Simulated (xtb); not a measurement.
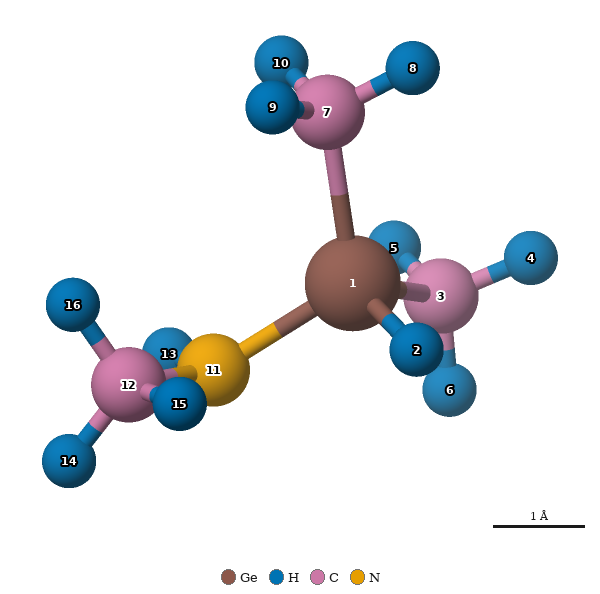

The starting structure (ball-and-stick view, seen at a tilt; atoms are numbered from 1 in the order of the input). Sticks mark near contacts. Bond lengths as drawn: C–Ge 1.97 to 1.99 Å, C–H 1.08 to 1.10 Å, C–N 1.45 Å, Ge–H 1.51 Å, Ge–N 1.83 Å and H–N 1.01 Å.

# Geometry relaxation of C3H11GeN (part 1 of 4)

The run: geometry relaxation of C3H11GeN (GeHMe2(NHMe)), SMILES [H][Ge]([CH3])([CH3])[NH]C. Method and program: GFN2-xTB (xtb 6.7.1).

The geometry comes from this level: GFN2-xTB.

Output:
```
* xtb version 6.7.1
   ID    Z sym.   atoms
    1   32 Ge     1
    2    1 H      2, 4-6, 8-10, 13-16
    3    6 C      3, 7, 12
    4    7 N      11

           -------------------------------------------------
          |                Calculation Setup                |
           -------------------------------------------------

          program call               : xtb input.xyz --gfn 2 -o vtight --parallel 1
          coordinate file            : input.xyz
          omp threads                :                     1

           -------------------------------------------------
          |                 G F N 2 - x T B                 |
           -------------------------------------------------

      * Hamiltonian:
        H0-scaling (s, p, d)           1.850000    2.230000    2.230000
        zeta-weighting                 0.500000
      * Dispersion:
        s8                             2.700000
        a1                             0.520000
        a2                             5.000000
        s9                             5.000000
      * Repulsion:
        kExp                           1.500000    1.000000
        rExp                           1.000000
      * Coulomb:
        alpha                          2.000000
        third order                    shell-resolved
        anisotropic                    true
        a3                             3.000000
        a5                             4.000000
        cn-shift                       1.200000
        cn-exp                         4.000000
        max-rad                        5.000000

          ...................................................
          :                      SETUP                      :
          :.................................................:
          :  # basis functions                  37          :
          :  # atomic orbitals                  36          :
          :  # shells                           22          :
          :  # electrons                        32          :
          :  max. iterations                   250          :
          :  Hamiltonian                  GFN2-xTB          :
          :  restarted?                      false          :
          :  GBSA solvation                  false          :
          :  PC potential                    false          :
          :  electronic temp.          300.0000000     K    :
          :  accuracy                    1.0000000          :
          :  -> integral cutoff          0.2500000E+02      :
          :  -> integral neglect         0.1000000E-07      :
          :  -> SCF convergence          0.1000000E-05 Eh   :
          :  -> wf. convergence          0.1000000E-03 e    :
          :  Broyden damping             0.4000000          :
          :  net charge                          0          :
          :  unpaired electrons                  0          :
          ...................................................

 iter      E             dE          RMSdq      gap      omega  full diag
   1    -16.7403051 -0.167403E+02  0.426E+00    5.99       0.0  T
   2    -16.5619703  0.178335E+00  0.858E+00    8.56       1.0  T
   3    -16.9768963 -0.414926E+00  0.489E+00    7.81       1.0  T
   4    -17.0412164 -0.643201E-01  0.216E+00    7.41       1.0  T
   5    -17.0680288 -0.268124E-01  0.231E-01    7.28       1.0  T
   6    -17.0677805  0.248280E-03  0.293E-01    7.26       1.0  T
   7    -17.0680507 -0.270207E-03  0.563E-02    7.28       1.0  T
   8    -17.0680525 -0.176827E-05  0.235E-02    7.28       1.1  T
   9    -17.0680543 -0.177618E-05  0.621E-03    7.28       4.0  T
  10    -17.0680543 -0.385600E-07  0.264E-03    7.28       9.5  T
  11    -17.0680543 -0.266429E-09  0.115E-03    7.28      21.8  T
  12    -17.0680543 -0.459207E-08  0.178E-04    7.28     140.2  T
  13    -17.0680543 -0.117645E-09  0.598E-05    7.28     418.2  T

   *** convergence criteria satisfied after 13 iterations ***

         #    Occupation            Energy/Eh            Energy/eV
      -------------------------------------------------------------
         1        2.0000           -0.6319218             -17.1955
       ...           ...                  ...                  ...
        10        2.0000           -0.4672254             -12.7138
        11        2.0000           -0.4667924             -12.7021
        12        2.0000           -0.4643696             -12.6361
        13        2.0000           -0.4249418             -11.5633
        14        2.0000           -0.4145064             -11.2793
        15        2.0000           -0.4082855             -11.1100
        16        2.0000           -0.3512935              -9.5592 (HOMO)
        17                         -0.0839226              -2.2837 (LUMO)
        18                         -0.0656786              -1.7872
        19                         -0.0422535              -1.1498
        20                         -0.0044901              -0.1222
        21                          0.0742132               2.0194
       ...                                ...                  ...
        36                          1.1738331              31.9416
      -------------------------------------------------------------
                  HL-Gap            0.2673709 Eh            7.2755 eV
             Fermi-level           -0.2176080 Eh           -5.9214 eV

 SCC (total)                   0 d,  0 h,  0 min,  0.009 sec
 SCC setup                      ...        0 min,  0.000 sec (  1.149%)
 Dispersion                     ...        0 min,  0.000 sec (  0.835%)
 classical contributions        ...        0 min,  0.000 sec (  0.260%)
 integral evaluation            ...        0 min,  0.001 sec ( 13.377%)
 iterations                     ...        0 min,  0.005 sec ( 52.352%)
 molecular gradient             ...        0 min,  0.003 sec ( 30.440%)
 printout                       ...        0 min,  0.000 sec (  1.465%)

         :::::::::::::::::::::::::::::::::::::::::::::::::::::
         ::                     SUMMARY                     ::
         :::::::::::::::::::::::::::::::::::::::::::::::::::::
         :: total energy             -16.859753875378 Eh    ::
         :: gradient norm              0.000591135594 Eh/a0 ::
         :: HOMO-LUMO gap              7.275531435753 eV    ::
         ::.................................................::
         :: SCC energy               -17.068018106268 Eh    ::
         :: -> isotropic ES            0.010499518500 Eh    ::
         :: -> anisotropic ES          0.005649973768 Eh    ::
         :: -> anisotropic XC          0.011227938731 Eh    ::
         :: -> dispersion             -0.008900492369 Eh    ::
         :: repulsion energy           0.208264230891 Eh    ::
         :: add. restraining           0.000000000000 Eh    ::
         :: total charge              -0.000000000000 e     ::
         :::::::::::::::::::::::::::::::::::::::::::::::::::::

      -----------------------------------------------------------
     |                   =====================                   |
     |                        A N C O P T                        |
     |                   =====================                   |
     |               Approximate Normal Coordinate               |
     |                Rational Function Optimizer                |
      -----------------------------------------------------------
      -----------------------------------------------------------
     |                   =====================                   |
     |                        A N C O P T                        |
     |                   =====================                   |
     |               Approximate Normal Coordinate               |
     |                Rational Function Optimizer                |
      -----------------------------------------------------------

          ...................................................
          :                      SETUP                      :
          :.................................................:
          :   optimization level         verytight          :
          :   max. optcycles                   320          :
          :   ANC micro-cycles                  20          :
          :   degrees of freedom                42          :
          :.................................................:
          :   RF solver                   davidson          :
          :   write xtbopt.log                true          :
          :   linear?                        false          :
          :   energy convergence         0.1000000E-06 Eh   :
          :   grad. convergence          0.2000000E-03 Eh/α :
          :   maxmium RF displ.          1.0000000          :
          :   Hlow (freq-cutoff)         0.1000000E-01      :
          :   Hmax (freq-cutoff)         5.0000000          :
          :   S6 in model hess.         20.0000000          :
          ...................................................

generating ANC from exact Hessian ...
Using Lindh-Hessian (1995)
 Shifting diagonal of input Hessian by    8.5611606041359894E-003
 Lowest  eigenvalues of input Hessian
    0.000000    0.000000    0.000000    0.000000    0.000000    0.000000
    0.010000    0.010790    0.011102    0.011961    0.012187    0.012950
    0.017322    0.018774    0.020863    0.026169    0.030911    0.031486
 Highest eigenvalues
    1.084202    1.088304    1.100200    1.109726    1.285068    1.417807

........................................................................
.............................. CYCLE    1 ..............................
........................................................................

 iter      E             dE          RMSdq      gap      omega  full diag
   1    -17.0680543 -0.170681E+02  0.153E-05    7.28       0.0  T
   2    -17.0680543  0.206057E-12  0.578E-06    7.28    4325.1  T
   3    -17.0680543  0.852651E-13  0.106E-05    7.28    2349.4  T
     SCC iter.                  ...        0 min,  0.002 sec
     gradient                   ...        0 min,  0.003 sec
 * total energy  :   -16.8597539 Eh     change       -0.1943334E-11 Eh
   gradient norm :     0.0005909 Eh/α   predicted     0.0000000E+00 (-100.00%)
   displ. norm   :     0.0206046 α      lambda       -0.2859269E-05
   maximum displ.:     0.0128029 α      in ANC's #2, #1, #3, ...

........................................................................
.............................. CYCLE    2 ..............................
........................................................................

 iter      E             dE          RMSdq      gap      omega  full diag
   1    -17.0679518 -0.170680E+02  0.918E-03    7.28       0.0  T
   2    -17.0679518 -0.328139E-07  0.590E-03    7.28       4.2  T
   3    -17.0679518  0.490153E-07  0.247E-03    7.28      10.1  T
   4    -17.0679518 -0.112504E-07  0.263E-03    7.28       9.5  T
   5    -17.0679519 -0.476204E-07  0.783E-04    7.28      31.9  T
   6    -17.0679519 -0.309958E-08  0.114E-04    7.28     219.9  T
     SCC iter.                  ...        0 min,  0.003 sec
     gradient                   ...        0 min,  0.003 sec
 * total energy  :   -16.8597572 Eh     change       -0.3292569E-05 Eh
   gradient norm :     0.0002501 Eh/α   predicted    -0.1431338E-05 ( -56.53%)
   displ. norm   :     0.0457133 α      lambda       -0.4125792E-05
   maximum displ.:     0.0277775 α      in ANC's #2, #1, #3, ...

........................................................................
.............................. CYCLE    3 ..............................
........................................................................

 iter      E             dE          RMSdq      gap      omega  full diag
   1    -17.0678381 -0.170678E+02  0.242E-02    7.28       0.0  T
   2    -17.0678382 -0.984205E-07  0.137E-02    7.28       1.8  T
   3    -17.0678382  0.783480E-08  0.553E-03    7.28       4.5  T
   4    -17.0678382 -0.218158E-09  0.169E-03    7.28      14.8  T
   5    -17.0678382 -0.108161E-07  0.157E-03    7.28      15.9  T
   6    -17.0678382 -0.133081E-07  0.176E-04    7.28     141.7  T
   7    -17.0678382 -0.776055E-10  0.835E-05    7.28     299.4  T
     SCC iter.                  ...        0 min,  0.003 sec
     gradient                   ...        0 min,  0.003 sec
 * total energy  :   -16.8597617 Eh     change       -0.4536879E-05 Eh
   gradient norm :     0.0006174 Eh/α   predicted    -0.2064857E-05 ( -54.49%)
   displ. norm   :     0.0561417 α      lambda       -0.3746241E-05
   maximum displ.:     0.0330135 α      in ANC's #1, #2, #3, ...

........................................................................
.............................. CYCLE    4 ..............................
........................................................................

 iter      E             dE          RMSdq      gap      omega  full diag
   1    -17.0678753 -0.170679E+02  0.218E-02    7.28       0.0  T
   2    -17.0678754 -0.772426E-07  0.135E-02    7.28       1.9  T
   3    -17.0678752  0.200930E-06  0.398E-03    7.28       6.3  T
   4    -17.0678753 -0.143849E-06  0.358E-03    7.28       7.0  T
   5    -17.0678754 -0.848137E-07  0.105E-03    7.28      23.8  T
   6    -17.0678754 -0.464728E-08  0.146E-04    7.28     171.2  T
   7    -17.0678754  0.177280E-11  0.599E-05    7.28     417.3  T
     SCC iter.                  ...        0 min,  0.003 sec
     gradient                   ...        0 min,  0.003 sec
 * total energy  :   -16.8597652 Eh     change       -0.3465132E-05 Eh
   gradient norm :     0.0007013 Eh/α   predicted    -0.1876369E-05 ( -45.85%)
   displ. norm   :     0.0379691 α      lambda       -0.2073315E-05
   maximum displ.:     0.0247795 α      in ANC's #1, #2, #5, ...

........................................................................
.............................. CYCLE    5 ..............................
........................................................................

 iter      E             dE          RMSdq      gap      omega  full diag
   1    -17.0679798 -0.170680E+02  0.223E-02    7.29       0.0  T
   2    -17.0679798 -0.231172E-07  0.126E-02    7.29       2.0  T
   3    -17.0679796  0.174524E-06  0.591E-03    7.29       4.2  T
   4    -17.0679798 -0.186213E-06  0.101E-03    7.29      24.7  T
   5    -17.0679798 -0.487974E-08  0.709E-04    7.29      35.3  T
   6    -17.0679798 -0.140557E-08  0.253E-04    7.29      98.7  T
     SCC iter.                  ...        0 min,  0.002 sec
     gradient                   ...        0 min,  0.003 sec
 * total energy  :   -16.8597672 Eh     change       -0.2003609E-05 Eh
   gradient norm :     0.0003041 Eh/α   predicted    -0.1036817E-05 ( -48.25%)
   displ. norm   :     0.0211371 α      lambda       -0.9806106E-06
   maximum displ.:     0.0161181 α      in ANC's #1, #5, #2, ...

........................................................................
.............................. CYCLE    6 ..............................
........................................................................

 iter      E             dE          RMSdq      gap      omega  full diag
   1    -17.0680570 -0.170681E+02  0.868E-03    7.29       0.0  T
   2    -17.0680570 -0.436612E-08  0.513E-03    7.29       4.9  T
   3    -17.0680570 -0.474323E-10  0.735E-04    7.29      34.0  T
   4    -17.0680570 -0.536300E-09  0.434E-04    7.29      57.6  T
     SCC iter.                  ...        0 min,  0.002 sec
     gradient                   ...        0 min,  0.003 sec
 * total energy  :   -16.8597683 Eh     change       -0.1080724E-05 Eh
   gradient norm :     0.0001655 Eh/α   predicted    -0.4893281E-06 ( -54.72%)
   displ. norm   :     0.0205641 α      lambda       -0.9109132E-06
   maximum displ.:     0.0157973 α      in ANC's #1, #5, #6, ...
```

Run time: the xtb run behind this (16 atoms in its input) needed 0.14 s (wall time) on one thread of Intel Xeon at 2.7 GHz. Launch command: `xtb input.xyz --gfn 2 -o vtight --parallel 1 | tee out.txt`. The host was shared, so the time is rough.
